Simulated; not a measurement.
# Si4N: from a guess to a relaxed structure, part 2 of 3

Aim: relax a trial structure of Si4N and see where it ends.

DFT PBE, scalar-relativistic, plane waves, PAW. The steps go on from the part before.

### 4 A loose first relaxation

input.yaml

```yaml
crystal:
  lattice:
    - [-2.91873423, 2.91873423, 1.81782357]
    - [2.91873423, -2.91873423, 1.81782357]
    - [2.91873423, 2.91873423, -1.81782357]
  atoms:
    - { symbol: Si, position: [0.40000001, 0.20000001, 0.60000002] }
    - { symbol: Si, position: [0.20000001, 0.59999999, 0.8] }
    - { symbol: Si, position: [0.59999999, 0.79999999, 0.39999998] }
    - { symbol: Si, position: [0.79999999, 0.40000001, 0.2] }
    - { symbol: "N", position: [0.0, 0.0, 0.0] }
basis:
  ecutwfc: 420
kpoints:
  mp_grid: { grid: [6, 6, 6] }
hamiltonian:
  xc: pbe
scf:
  occupations: { method: gaussian, width: 0.1 }
  lower_state_search: "off"
output:
  forces: true
  stress: true
  eigenvalues: true
relax:
  adjacent_minimum: "off"
  f_tol: 0.04
  max_steps: 70
  cell: { stress_tol: 0.4 }
```

The run is started by

```console
$ dft run input.yaml --threads 1 --pin off --max-ram 2560MiB --backend cpu --events-out ev --progress --plain --runs-dir out
```

Standard output:

```text
Warning: RAYON_NUM_THREADS=1 ignored (pool sized by the plan → 1); use --threads N
Engine: dft, x86_64-unknown-linux-gnu
Pseudopotentials: kind: paw
Pseudopotential: Si, paw, valence charge 4, recommended cutoff 420 eV (normal), Si.paw
Pseudopotential: N, paw, valence charge 5, recommended cutoff 420 eV (normal), N.paw
Functional definition: PBE
  parameter kappa = 0.804
  parameter beta = 0.06672455060314922
  exchange = pbe_x(kappa = kappa, mu = beta*pi^2/3)
  correlation = pbe_c(beta = beta)
Crystal: 5 atoms, lattice volume = 61.944 Å³
Basis set: ecut = 420 eV, 1231 PW (Γ), exchange–correlation on 64×64×64 points (8 copies of the dense FFT grid, shifted against one another)
Bands: 16, of which v1, the nominal top of the filled ones, is band 11 counted from 1 (10 counted from 0)
Symmetry: 8 space group operations
Space group: I4/m (ITA 87), of the structure as read, at distance tolerance 4.0e-5 Å
k-points: 36 of 216
Non-local potential: Si, projectors of the file, l = 0: 2, l = 1: 2, l = 2: 2
Non-local potential: N, projectors of the file, l = 0: 2, l = 1: 2, l = 2: 1
PAW form: soft (Blöchl's): semilocal exchange-correlation on the pseudo side does not see the compensation charge
PAW one-centre angular grid: Si, 110 points (default); XC on 64 Gauss nodes
PAW one-centre angular grid: N, 110 points (default); XC on 64 Gauss nodes
Initial density: superposition of atomic densities (neutral atoms: chi_scale 0, normalization atom), corrected by the library's trained network
Initial wavefunctions: pseudopotential atomic-orbital guess
Functional: x = pbe(κ = 0.804, μ = 0.2195149727645171), c = pbe(β = 0.06672455060314922)
SCF iter   1: F=—  HF=-2922.006924 eV  |F-HF|=—  |Δ(HF+E_count)|=         —  Δρ=3.08e-3  dr2=9.54e-3  ethr=1.77e-3  ⟨swp⟩=6.5  Hψ=3580  notcnv=0
preconditioner: auto → Kerker (q_TF=auto, 2.278 Å⁻¹)  [metal: Δε(μ)=0.007 eV  Ē_g=8.768 eV  σ=0.100 eV  W_gap=0.04  n_scr=16 (ndim 8)  ℏωp=21.6 eV  f_vac=0.000  D(μ)=2.07/eV (n_scr^D=16)]
SCF iter   2: F=—  HF=-2922.006713 eV  |F-HF|=—  |Δ(HF+E_count)|=   2.11e-4  Δρ=1.59e-3  dr2=2.21e-3  ethr=4.54e-5  ⟨swp⟩=1.0  Hψ=864  notcnv=0
SCF iter   3: F=—  HF=-2922.006524 eV  |F-HF|=—  |Δ(HF+E_count)|=   1.89e-4  Δρ=2.95e-4  dr2=9.22e-5  ethr=1.05e-5  ⟨swp⟩=2.0  Hψ=812  notcnv=0
SCF iter   4: F=—  HF=-2922.006494 eV  |F-HF|=—  |Δ(HF+E_count)|=   3.05e-5  Δρ=5.04e-5  dr2=1.03e-6  ethr=4.39e-7  ⟨swp⟩=2.1  Hψ=875  notcnv=0
iter 5 did not close the SCF: its close was put off for the readings that it lacked (scf_convergence_deferred on its scf_iter line)
SCF iter   5: F=-2922.006494 eV  HF=-2922.006494 eV  |F-HF|=6.05e-9  |Δ(HF+E_count)|=   4.68e-8  Δρ=7.68e-6  dr2=2.64e-8  ethr=4.89e-9  ⟨swp⟩=2.1  Hψ=928  notcnv=0
SCF iter   6: F=-2922.006494 eV  HF=-2922.006494 eV  |F-HF|=2.00e-11  |Δ(HF+E_count)|=   2.89e-9  Δρ=6.79e-7  dr2=1.90e-10  ethr=1.25e-10  ⟨swp⟩=4.3  Hψ=2376  notcnv=0
SCF 1 converged in 6 iterations: F = -2922.006494 eV  dr2 = 1.90e-10
relax step   1: F+E_penalty+E_count = -2922.00649377 eV  Δ(F+E_penalty+E_count) = +0.000e0 eV  max|allowed force component| = 8.968e-1 eV/Å  Δτ_max = 0.0000 Å  P = +3.025 GPa  Ω = 61.944 Å³  (6 SCF iters, dr2 threshold 1.00e-7 eV, accepted)
Crystal: 5 atoms, lattice volume = 62.750 Å³
Basis set: ecut = 420 eV, 1239 PW (Γ), exchange–correlation on 64×64×64 points (8 copies of the dense FFT grid, shifted against one another)
Initial density: handed on by an earlier stage of this run
Initial wavefunctions: those handed on with the density
iter 1 solved again at ethr=1.03e-4 eV; its pass at ethr=3.10e-3 eV (dr2=2.15e-2 eV) is discarded
SCF iter   1: F=—  HF=-2922.170054 eV  |F-HF|=—  |Δ(HF+E_count)|=         —  Δρ=4.07e-3  dr2=2.27e-2  ethr=1.03e-4  ⟨swp⟩=1.0  Hψ=4050  notcnv=0
preconditioner: auto → none  [insulator: Δε(μ)=0.138 eV  Ē_g=8.710 eV  σ=0.100 eV  W_gap=0.59  n_scr=16 (ndim 8)  ℏωp=21.5 eV  f_vac=0.000  D(μ)=1.43/eV (n_scr^D=4)  ε∞_Penn≈7.1]
SCF iter   2: F=—  HF=-2922.165242 eV  |F-HF|=—  |Δ(HF+E_count)|=   4.81e-3  Δρ=1.42e-3  dr2=1.25e-3  ethr=1.03e-4  ⟨swp⟩=2.4  Hψ=862  notcnv=0
SCF iter   3: F=—  HF=-2922.165054 eV  |F-HF|=—  |Δ(HF+E_count)|=   1.88e-4  Δρ=5.83e-4  dr2=2.17e-4  ethr=5.94e-6  ⟨swp⟩=2.1  Hψ=919  notcnv=0
SCF iter   4: F=—  HF=-2922.165036 eV  |F-HF|=—  |Δ(HF+E_count)|=   1.79e-5  Δρ=9.55e-5  dr2=2.44e-6  ethr=1.04e-6  ⟨swp⟩=1.3  Hψ=629  notcnv=0
iter 5 did not close the SCF: its close was put off for the readings that it lacked (scf_convergence_deferred on its scf_iter line)
SCF iter   5: F=-2922.165037 eV  HF=-2922.165037 eV  |F-HF|=4.83e-8  |Δ(HF+E_count)|=   1.10e-6  Δρ=2.00e-5  dr2=9.73e-8  ethr=1.16e-8  ⟨swp⟩=2.5  Hψ=919  notcnv=0
SCF iter   6: F=-2922.165037 eV  HF=-2922.165037 eV  |F-HF|=5.64e-10  |Δ(HF+E_count)|=   6.46e-8  Δρ=1.64e-6  dr2=1.54e-9  ethr=4.63e-10  ⟨swp⟩=2.1  Hψ=2037  notcnv=0
SCF 2 converged in 6 iterations: F = -2922.165037 eV  dr2 = 1.54e-9
relax step   2: F+E_penalty+E_count = -2922.16503716 eV  Δ(F+E_penalty+E_count) = -1.585e-1 eV  max|allowed force component| = 5.893e-1 eV/Å  Δτ_max = 0.0423 Å  P = +1.120 GPa  Ω = 62.750 Å³  energy of the carried Pulay correction = -8.309e-4 eV  (6 SCF iters, dr2 threshold 5.00e-7 eV, accepted)
Crystal: 5 atoms, lattice volume = 63.413 Å³
Basis set: ecut = 420 eV, 1245 PW (Γ), exchange–correlation on 64×64×64 points (8 copies of the dense FFT grid, shifted against one another)
iter 1 solved again at ethr=3.53e-4 eV; its pass at ethr=3.10e-3 eV (dr2=7.42e-2 eV) is discarded
SCF iter   1: F=—  HF=-2922.527288 eV  |F-HF|=—  |Δ(HF+E_count)|=         —  Δρ=1.00e-2  dr2=7.61e-2  ethr=3.53e-4  ⟨swp⟩=1.0  Hψ=4387  notcnv=0
preconditioner: auto → Kerker (q_TF=auto, 2.269 Å⁻¹)  [metal: Δε(μ)=0.050 eV  Ē_g=8.787 eV  σ=0.100 eV  W_gap=0.27  n_scr=16 (ndim 8)  ℏωp=21.4 eV  f_vac=0.000  D(μ)=2.87/eV (n_scr^D=16)]
SCF iter   2: F=—  HF=-2922.519138 eV  |F-HF|=—  |Δ(HF+E_count)|=   8.15e-3  Δρ=5.68e-3  dr2=2.37e-2  ethr=3.53e-4  ⟨swp⟩=1.0  Hψ=576  notcnv=0
SCF iter   3: F=—  HF=-2922.515641 eV  |F-HF|=—  |Δ(HF+E_count)|=   3.50e-3  Δρ=5.92e-4  dr2=1.63e-4  ethr=1.13e-4  ⟨swp⟩=2.1  Hψ=816  notcnv=0
SCF iter   4: F=—  HF=-2922.515632 eV  |F-HF|=—  |Δ(HF+E_count)|=   8.50e-6  Δρ=8.84e-5  dr2=3.98e-6  ethr=7.74e-7  ⟨swp⟩=2.4  Hψ=939  notcnv=0
iter 5 did not close the SCF: its close was put off for the readings that it lacked (scf_convergence_deferred on its scf_iter line)
SCF iter   5: F=-2922.515632 eV  HF=-2922.515632 eV  |F-HF|=1.06e-8  |Δ(HF+E_count)|=   1.27e-7  Δρ=1.26e-5  dr2=8.34e-8  ethr=1.89e-8  ⟨swp⟩=2.1  Hψ=850  notcnv=0
SCF iter   6: F=-2922.515632 eV  HF=-2922.515632 eV  |F-HF|=5.83e-10  |Δ(HF+E_count)|=   8.55e-9  Δρ=2.01e-6  dr2=2.44e-9  ethr=3.97e-10  ⟨swp⟩=2.4  Hψ=2197  notcnv=0
SCF 3 converged in 6 iterations: F = -2922.515632 eV  dr2 = 2.44e-9
relax step   3: F+E_penalty+E_count = -2922.51563226 eV  Δ(F+E_penalty+E_count) = -3.506e-1 eV  max|allowed force component| = 5.344e-1 eV/Å  Δτ_max = 0.1312 Å  P = +0.252 GPa  Ω = 63.413 Å³  energy of the carried Pulay correction = -1.506e-3 eV  (6 SCF iters, dr2 threshold 5.00e-7 eV, accepted)
[... from here on, the SCF cycles and remarks between the steps are left out ...]
relax step   4: F+E_penalty+E_count = -2922.84703382 eV  Δ(F+E_penalty+E_count) = -3.314e-1 eV  max|allowed force component| = 7.375e-1 eV/Å  Δτ_max = 0.0896 Å  P = +2.402 GPa  Ω = 63.005 Å³  energy of the carried Pulay correction = -1.091e-3 eV  (6 SCF iters, dr2 threshold 5.00e-7 eV, accepted)
relax step   5: F+E_penalty+E_count = -2923.19972490 eV  Δ(F+E_penalty+E_count) = -3.527e-1 eV  max|allowed force component| = 8.118e-1 eV/Å  Δτ_max = 0.0687 Å  P = +2.895 GPa  Ω = 62.353 Å³  energy of the carried Pulay correction = -4.227e-4 eV  (6 SCF iters, dr2 threshold 5.00e-7 eV, accepted)
relax step   6: F+E_penalty+E_count = -2922.94215671 eV  Δ(F+E_penalty+E_count) = +2.576e-1 eV  max|allowed force component| = 1.704e0 eV/Å  Δτ_max = 0.1941 Å  P = +1.268 GPa  Ω = 62.498 Å³  energy of the carried Pulay correction = -5.717e-4 eV  (7 SCF iters, dr2 threshold 5.00e-7 eV, rejected (line search))
relax step   7: F+E_penalty+E_count = -2923.36690933 eV  Δ(F+E_penalty+E_count) = -1.672e-1 eV  max|allowed force component| = 3.017e-1 eV/Å  Δτ_max = 0.0926 Å  P = -1.397 GPa  Ω = 63.420 Å³  energy of the carried Pulay correction = -1.513e-3 eV  (8 SCF iters, accepted)
relax step   8: F+E_penalty+E_count = -2923.51809884 eV  Δ(F+E_penalty+E_count) = -1.512e-1 eV  max|allowed force component| = 1.999e-1 eV/Å  Δτ_max = 0.1000 Å  P = +1.062 GPa  Ω = 62.671 Å³  energy of the carried Pulay correction = -7.500e-4 eV  (6 SCF iters, dr2 threshold 5.00e-7 eV, accepted)
relax step   9: F+E_penalty+E_count = -2923.60516945 eV  Δ(F+E_penalty+E_count) = -8.707e-2 eV  max|allowed force component| = 4.601e-2 eV/Å  Δτ_max = 0.1452 Å  P = -0.020 GPa  Ω = 63.972 Å³  energy of the carried Pulay correction = -2.070e-3 eV  (6 SCF iters, dr2 threshold 5.00e-7 eV, accepted)
relax step  10: F+E_penalty+E_count = -2923.60931219 eV  Δ(F+E_penalty+E_count) = -4.143e-3 eV  max|allowed force component| = 5.657e-2 eV/Å  Δτ_max = 0.0425 Å  P = +0.012 GPa  Ω = 63.919 Å³  energy of the carried Pulay correction = -2.016e-3 eV  (6 SCF iters, dr2 threshold 5.00e-7 eV, accepted)
relax step  11: F+E_penalty+E_count = -2923.61285239 eV  Δ(F+E_penalty+E_count) = -3.540e-3 eV  max|allowed force component| = 3.088e-4 eV/Å  Δτ_max = 0.0036 Å  P = -0.037 GPa  Ω = 63.956 Å³  energy of the carried Pulay correction = -2.053e-3 eV  (6 SCF iters, dr2 threshold 5.00e-7 eV, accepted)
relax step  12: F+E_penalty+E_count = -2923.64262814 eV  Δ(F+E_penalty+E_count) = -2.978e-2 eV  max|allowed force component| = 5.129e-3 eV/Å  Δτ_max = 0.0000 Å  P = +0.457 GPa  Ω = 63.956 Å³  stress off target by 7.43e-1 GPa  SCF on the basis re-selected at this cell (its energy is not comparable with the rows above)  (6 SCF iters)
relax step  13: F+E_penalty+E_count = -2923.64307383 eV  Δ(F+E_penalty+E_count) = -4.457e-4 eV  max|allowed force component| = 3.208e-3 eV/Å  Δτ_max = 0.0011 Å  P = +0.034 GPa  Ω = 64.178 Å³  energy of the carried Pulay correction = -2.180e-4 eV  (6 SCF iters, dr2 threshold 5.00e-7 eV, accepted)
iter 1 solved again at ethr=8.74e-8 eV; its pass at ethr=3.10e-3 eV (dr2=1.83e-5 eV) is discarded
SCF iter   1: F=—  HF=-2923.643316 eV  |F-HF|=—  |Δ(HF+E_count)|=         —  Δρ=1.29e-5  dr2=1.75e-8  ethr=8.74e-8  ⟨swp⟩=3.1  Hψ=5044  notcnv=0
preconditioner: auto → none  [metal: Δε(μ)=0.047 eV  Ē_g=9.135 eV  σ=0.100 eV  W_gap=0.26  n_scr=8 (ndim 8)  ℏωp=21.2 eV  f_vac=0.000  D(μ)=2.43/eV (n_scr^D=16)]
SCF iter   2: F=—  HF=-2923.643306 eV  |F-HF|=—  |Δ(HF+E_count)|=   1.00e-5  Δρ=6.19e-6  dr2=3.82e-9  ethr=8.34e-11  ⟨swp⟩=2.0  Hψ=950  notcnv=0
iter 3 did not close the SCF: its close was put off for the readings that it lacked (scf_convergence_deferred on its scf_iter line)
SCF iter   3: F=-2923.643306 eV  HF=-2923.643306 eV  |F-HF|=1.03e-9  |Δ(HF+E_count)|=   1.66e-8  Δρ=1.63e-6  dr2=2.32e-9  ethr=1.82e-11  ⟨swp⟩=2.0  Hψ=950  notcnv=0
iter 4 did not close the SCF: its close was put off for the readings that it lacked (scf_convergence_deferred on its scf_iter line)
SCF iter   4: F=-2923.643306 eV  HF=-2923.643306 eV  |F-HF|=1.58e-10  |Δ(HF+E_count)|=  5.55e-11  Δρ=6.26e-7  dr2=6.02e-11  ethr=1.11e-11  ⟨swp⟩=2.5  Hψ=835  notcnv=0
iter 5 did not close the SCF: its close was put off for the readings that it lacked (scf_convergence_deferred on its scf_iter line)
SCF iter   5: F=-2923.643306 eV  HF=-2923.643306 eV  |F-HF|=1.36e-12  |Δ(HF+E_count)|=  1.82e-10  Δρ=6.62e-8  dr2=1.94e-12  ethr=1.00e-12  ⟨swp⟩=2.0  Hψ=924  notcnv=0
SCF iter   6: F=-2923.643306 eV  HF=-2923.643306 eV  |F-HF|=9.09e-13  |Δ(HF+E_count)|=  1.82e-12  Δρ=1.52e-8  dr2=8.61e-14  ethr=1.00e-12  ⟨swp⟩=1.0  Hψ=1296  notcnv=0
SCF 14 converged in 6 iterations: F = -2923.643306 eV  dr2 = 8.61e-14
relax step  14: F+E_penalty+E_count = -2923.64330575 eV  Δ(F+E_penalty+E_count) = -2.319e-4 eV  max|allowed force component| = 3.234e-3 eV/Å  Δτ_max = 0.0000 Å  P = +0.035 GPa  Ω = 64.178 Å³  stress off target by 4.35e-2 GPa  SCF on the basis re-selected at this cell (its energy is not comparable with the rows above)  (6 SCF iters)
basis re-selected at this cell: Δ(F+E_penalty+E_count) = -2.319e-4 eV, ΔP = +0.001 GPa vs the last step (what re-selecting the basis moved, of the pressure what is left beyond the Pulay correction that the steps carried, after the strain that the cell walked since its last selection, with what the two solves' SCF thresholds leave and, on support functions, any second-order correction that the steps lacked; it is no measure of the basis error at this ecutwfc). This SCF's stress stands 4.35e-2 GPa from its target on what of the cell is left free (relax.cell.stress_tol is 4.00e-1 GPa) and its largest allowed force component is 3.23e-3 eV/Å (relax.f_tol is 4.00e-2 eV/Å): within both
SCF converged after 6 iterations
Free energy (F): -2923.643306 eV
Harris-Foulkes:  -2923.643306 eV  (|F-HF|=9.09e-13)
Internal energy: -2923.631134 eV  (E = F + TS)
E sigma→0 (E₀):  -2923.637220 eV
Entropy (-TS):   -0.012171 eV (-2.434 meV/atom)
Fermi energy:    10.679620 eV
--- Per-component energies (eV) ---
  E_band       = 89.312604
  E_kinetic    = 291.349806
  E_local      = -225.254478  (includes V_loc(G=0)·N_el)
  E_nonlocal   = 147.630014
  E_hartree    = 84.150324
  E_xc         = -283.582082
  E_vxc        = -267.078226  (∫ρ·V_xc dr)
  E_paw        = -2174.966104  (= ΣΔE_a)
  E_vpaw       = -25.635267  (= ΣTr[D̂ρ^β])
  E_aug_tail   = 0.000109  (compensation charges beyond the density's cutoff)
  E_ewald      = -762.958725
  E_smearing   = -0.012171  (= −TS)
  E_closure    = 0.000000  (closes the sum)
  Σ components = -2923.643306   (vs F -2923.643306, Δ=0.00e0)
--- Forces (eV/Å), atoms counted from 1 ---
  atom   1  Si    -0.00323377     0.00000576     0.00000000
  atom   2  Si    -0.00000576    -0.00323377    -0.00000000
  atom   3  Si     0.00323377    -0.00000576     0.00000000
  atom   4  Si     0.00000576     0.00323377     0.00000000
  atom   5  N     -0.00000000     0.00000000     0.00000000
  max |Σ_I F_I| component: 1.39e-17 eV/Å
--- Stress (GPa, compression-positive) ---
        0.043542      -0.000000       0.000000
        0.000000       0.043542       0.000000
       -0.000000       0.000000       0.018483
  P = ⅓ Tr σ = 0.0352 GPa (0.352 kbar)
--- Band table (eV; the first three rows and the last of 36) ---
  k-point 0: bands = ["-6.2639", "-0.9733", "1.9832", "1.9832", "4.2591", "7.2085", "7.2202", "7.2802", "7.2802", "10.3691", "12.6297", "12.6297", "12.7507", "13.6393", "13.8772", "13.8772"]
  k-point 1: bands = ["-6.1803", "-1.2899", "1.8283", "2.1452", "5.1766", "5.8348", "6.4249", "7.1877", "8.6667", "11.3571", "12.0308", "12.3252", "12.7122", "14.1327", "14.6114", "14.6312"]
  k-point 2: bands = ["-5.9911", "-1.9058", "1.8838", "2.5912", "4.6957", "5.1475", "7.0137", "7.1255", "9.5113", "11.6375", "11.8817", "12.0109", "14.0551", "14.7770", "15.1490", "15.9147"]
  k-point 35: bands = ["-5.6420", "-0.7499", "-0.2743", "-0.2743", "6.4560", "6.9075", "8.1225", "8.1225", "11.9119", "11.9918", "12.3123", "13.4304", "13.5269", "13.5269", "13.7537", "15.7361"]
--- Relaxed structure (12 steps of the walk, 11 accepted, 2 SCFs on fresh bases) ---
  F+E_penalty+E_count = -2923.64330575 eV   max|allowed force component| = 3.234e-3 eV/Å   (the final SCF, on the basis selected at the relaxed cell)
  cell:  # Å, volume = 64.1784 Å³
    - [-3.2406238649611807, 3.2406238649611807, 1.5278172998995887]
    - [3.2406238649611807, -3.2406238649611807, 1.5278172998995887]
    - [3.2406238649611807, 3.2406238649611807, -1.5278172998995887]
  atoms:
    - { symbol: Si, position: [0.4999991608091328, 0.23012981549391245, 0.7301289763030453] }
    - { symbol: Si, position: [0.23012981549391245, 0.5000008391908674, 0.7301306546847798] }
    - { symbol: Si, position: [0.5000008391908672, 0.7698701845060876, 0.2698710236969548] }
    - { symbol: Si, position: [0.7698701845060876, 0.49999916080913276, 0.26986934531522033] }
    - { symbol: N, position: [-1.6195792763347464e-18, 1.8419928294781722e-18, 2.2241355314342662e-19] }
```

Run time: 52 s. Hardware: 1 thread of Intel Xeon at 2.70GHz, shared host; peak memory 0.39 GiB.

The steps of the relaxation:

```
step  E - E(step 1) (eV/cell)  largest force component (eV/Å)  pressure (GPa)  volume (Å³)
   1                   0.0000                          0.8968            3.02        61.94
   2                  -0.1585                          0.5893            1.12        62.75
   3                  -0.5091                          0.5344            0.25        63.41
   4                  -0.8405                          0.7375            2.40        63.01
   5                  -1.1932                          0.8118            2.90        62.35
   6                  -0.9357                          1.7044            1.27        62.50
   7                  -1.3604                          0.3017           -1.40        63.42
   8                  -1.5116                          0.1999            1.06        62.67
   9                  -1.5987                          0.0460           -0.02        63.97
  10                  -1.6028                          0.0566            0.01        63.92
  11                  -1.6064                          0.0003           -0.04        63.96
  12                  -1.6361                          0.0051            0.46        63.96
  13                  -1.6366                          0.0032            0.03        64.18
  14                  -1.6368                          0.0032            0.04        64.18
```

Step 1 is the start. Steps 12, 14 each repeat the geometry before them on a plane-wave basis chosen anew, so the energy can jump there without any move. Step 6 was tried and not accepted.

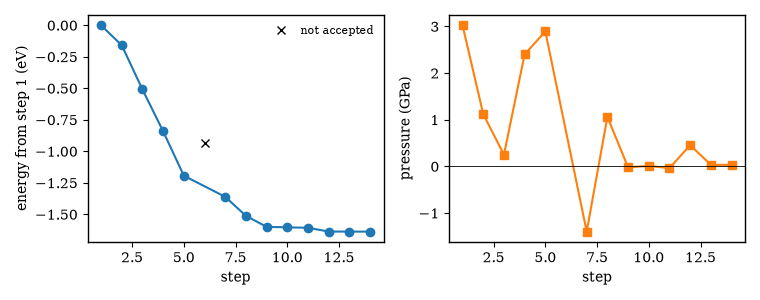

Energy and pressure along the relaxation.

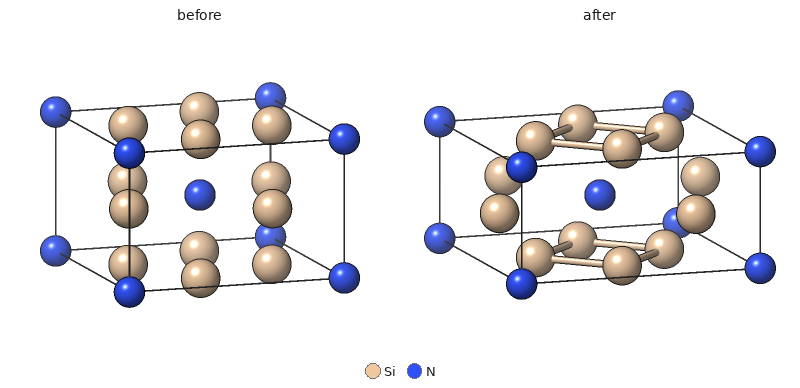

The structure before (left) and after (right) the relaxation, drawn at the same scale.

Lengths and angles in the start's conventional setting:

|  | before | after | change |
| --- | --- | --- | --- |
| a (Å) | 5.837 | 6.481 | +11.0 % |
| b (Å) | 5.837 | 6.481 | +11.0 % |
| c (Å) | 3.636 | 3.056 | -16.0 % |
| volume (Å³/atom) | 12.39 | 12.84 | +3.6 % |
| shortest distance (Å) | 2.591 | 2.322 | -10.4 % |
| space group (0.01 Å) | I4/m | I4/mmm | changed |

### 5 Spin check on a coarse mesh

input.yaml

```yaml
crystal:
  lattice:
    - [-3.240623865, 3.240623865, 1.5278172999]
    - [3.240623865, -3.240623865, 1.5278172999]
    - [3.240623865, 3.240623865, -1.5278172999]
  atoms:
    - { symbol: Si, position: [0.5, 0.2301298155, 0.7301298155] }
    - { symbol: Si, position: [0.2301298155, 0.5, 0.7301298155] }
    - { symbol: Si, position: [0.5, 0.7698701845, 0.2698701845] }
    - { symbol: Si, position: [0.7698701845, 0.5, 0.2698701845] }
    - { symbol: "N", position: [0.0, 0.0, 0.0], spin: 1.0 }
basis:
  ecutwfc: 420
kpoints:
  mp_grid: { grid: [6, 6, 6] }
hamiltonian:
  xc: pbe
scf:
  occupations: { method: gaussian, width: 0.1 }
  lower_state_search: "off"
output:
  forces: true
  stress: true
  eigenvalues: true
  populations: true
magnetization:
  spin_polarized: true
```

The run is started by

```console
$ dft run input.yaml --threads 1 --pin off --max-ram 2560MiB --backend cpu --events-out ev --progress --plain --runs-dir out
```

Standard output, cut to the lines that bear on the results:

```text
[...]
SCF converged after 17 iterations
Magnetization: 0.0000 μB (10.5000 up, 10.5000 down)
Absolute magnetization: 0.0000 μB (∫|ρ↑−ρ↓|, with the PAW one-centre terms)
Spin contamination: 0.0000 ħ² per cell (⟨S²⟩ above its minimum at these occupations)
[...]
  k-point 0 ↑: bands = ["-6.2639", "-0.9733", "1.9832", "1.9832", "4.2591", "7.2085", "7.2202", "7.2802", "7.2802", "10.3691", "12.6297", "12.6297", "12.7507", "13.6393", "13.8772", "13.8772"]
[...]
--- Löwdin populations: 5 sites ---
  site symbol       q [e]    m [muB]
     0     Si      3.7338     0.0000
     1     Si      3.7338     0.0000
     2     Si      3.7338     0.0000
     3     Si      3.7338     0.0000
     4      N      5.6849     0.0000
  spilling = 0.018090 (of n_electrons = 21.000000)
```

It took 11 s on 1 thread of Intel Xeon at 2.70GHz, shared host; peak memory 0.39 GiB.

Site by site:

```
atom  Löwdin electrons
 Si1              3.73
 Si2              3.73
 Si3              3.73
 Si4              3.73
  N5              5.68
```

The Löwdin counts miss 0.38 of the 21 electrons, which the atomic orbitals do not span, so they are no charges.

The same cell is solved with trial moments on N. The largest site moment that stays is 0.00 μB and the cell's total 0.00 μB. The workflow keeps spin only above 0.25 μB on a site, so the next run goes without spin.

(Continued in part 3 of 3.)
